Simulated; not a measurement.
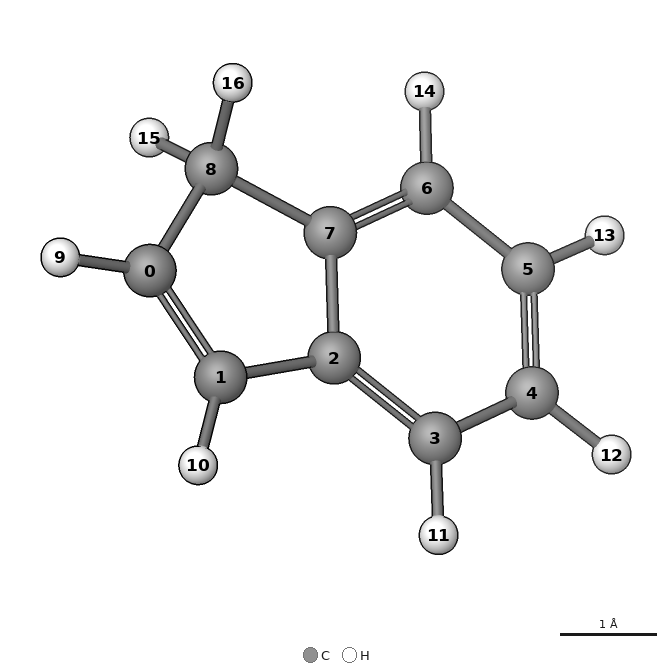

Starting geometry of the run. Atoms are numbered from 0, in the order of the input.

Input:

```yaml
crystal:
  periodic: [false, false, false]
  atoms:
    - {symbol: C, position_ang: [0.626607, -1.381265, 1.839386]}
    - {symbol: C, position_ang: [1.313202, -1.314184, 0.690679]}
    - {symbol: C, position_ang: [0.659414, -0.378882, -0.215350]}
    - {symbol: C, position_ang: [0.980566, 0.027129, -1.502651]}
    - {symbol: C, position_ang: [0.157587, 0.950000, -2.133757]}
    - {symbol: C, position_ang: [-0.965392, 1.458076, -1.491223]}
    - {symbol: C, position_ang: [-1.288673, 1.051774, -0.200245]}
    - {symbol: C, position_ang: [-0.474022, 0.134471, 0.431998]}
    - {symbol: C, position_ang: [-0.567871, -0.477900, 1.796350]}
    - {symbol: H, position_ang: [0.878369, -1.994329, 2.694597]}
    - {symbol: H, position_ang: [2.216092, -1.864032, 0.456922]}
    - {symbol: H, position_ang: [1.855731, -0.366554, -2.007935]}
    - {symbol: H, position_ang: [0.392140, 1.279382, -3.139681]}
    - {symbol: H, position_ang: [-1.594998, 2.177871, -2.001607]}
    - {symbol: H, position_ang: [-2.166951, 1.452884, 0.294862]}
    - {symbol: H, position_ang: [-1.503770, -1.032141, 1.936902]}
    - {symbol: H, position_ang: [-0.537032, 0.277301, 2.591054]}
basis:
  gaussian: {orbitals: "6-31G*"}
hamiltonian: {xc: {name: BLYP}}
md: {timestep: 2 fs, n_steps: 50, ensemble: nvt_langevin, temperature: 300, initial_velocities: maxwell_boltzmann, friction: 0.01, seed: 732}
```

Command:

```sh
dft run in.yaml --threads 2 --pin off --events-out ev --progress --plain --max-ram 32768MiB --backend cpu
```

What the program printed (its end):

```
mean field -9457.89621264 eV, -347.5712750221 hartree, gradient 2.4e-5 eV, S^2 0.000000; 1 other end points of the search recorded, 0 dependent functions left out
the calculation of the forces begins
reference -9457.89655904 eV, -347.5712877520 hartree; 31, 31 occupied and 120, 120 virtual orbitals, 1815 factors
md step    50: t =   100.00 fs  T =   164.3 K  F+E_penalty+E_count = -9457.89621264 eV  E_kin = 0.361056 eV  (56 SCF iters)
Total energy: -9457.89655904 eV, -347.5712877520 hartree
Atom 0 at     0.584906    -1.899650     1.662012 Å, force     1.446395    -0.320105    -1.185901 eV/Å
Atom 1 at     1.187274    -1.714783     0.439799 Å, force    -1.809567     0.652665    -0.191171 eV/Å
Atom 2 at     0.441036    -0.626217    -0.345354 Å, force     1.378173    -0.537912     0.162601 eV/Å
Atom 3 at     0.767991    -0.046850    -1.610161 Å, force    -0.682320     0.232093     0.428853 eV/Å
Atom 4 at    -0.089081     0.995990    -2.045565 Å, force     0.566161    -0.280054     1.186503 eV/Å
Atom 5 at    -1.092145     1.554561    -1.208479 Å, force     0.843710    -0.416171    -1.327891 eV/Å
Atom 6 at    -1.331419     1.077114     0.049263 Å, force     0.148281    -2.145243     1.777747 eV/Å
Atom 7 at    -0.581334    -0.083553     0.476863 Å, force     0.348101    -0.033669     0.046597 eV/Å
Atom 8 at    -0.490072    -0.873267     1.809434 Å, force    -1.874752     1.150870     1.516328 eV/Å
Atom 9 at     1.037718    -2.599022     2.416426 Å, force    -0.930745     0.649119    -0.376119 eV/Å
Atom 10 at     1.962129    -2.351251     0.042094 Å, force     0.542909    -0.004087    -0.263400 eV/Å
Atom 11 at     1.682675    -0.352281    -2.152111 Å, force    -0.528836     0.023320    -0.028031 eV/Å
Atom 12 at     0.086269     1.560972    -2.927931 Å, force     0.412103     0.186129    -1.244343 eV/Å
Atom 13 at    -1.629878     2.375008    -1.635484 Å, force    -0.613994     0.726005    -0.046945 eV/Å
Atom 14 at    -2.118538     1.488457     0.683310 Å, force     0.003271     0.123146     0.125498 eV/Å
Atom 15 at    -1.533398    -1.267985     2.143236 Å, force     1.430050     0.441312    -0.234494 eV/Å
Atom 16 at    -0.122878    -0.150028     2.609629 Å, force    -0.678940    -0.447418    -0.345833 eV/Å
Dipole moment:     0.021009     0.010212     0.126310 e Å
```

Self-consistency was reached.

Run time: the run behind this (17 atoms in its input) took 2.8 min (wall time) on 2 threads of AMD EPYC 7R13. The host was shared, so the time is rough. The program was a development build.
